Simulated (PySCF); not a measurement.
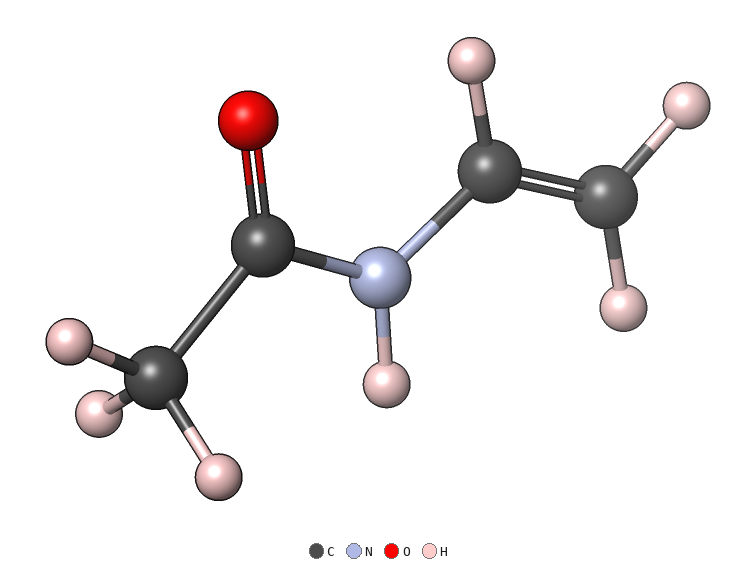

(Drawn from a calculation with PySCF.)

Rendered structure (ball-and-stick style). Multiple sticks mark multiple bonds (one Kekulé form).

Q: What is the molecular formula?

A: C4H7NO, 13 atoms: 4 carbon, 7 hydrogen, 1 nitrogen and 1 oxygen.

Q: How many bonds of each kind are drawn?

A: 6 C–H, 2 C–C, 2 C–N, 1 C–O, 1 N–H.

Time and hardware: the PBE0-D3(BJ)/def2-SVP geometry optimisation behind this (13 atoms in its input) needed 27 s (wall time) on one thread (processor not recorded).
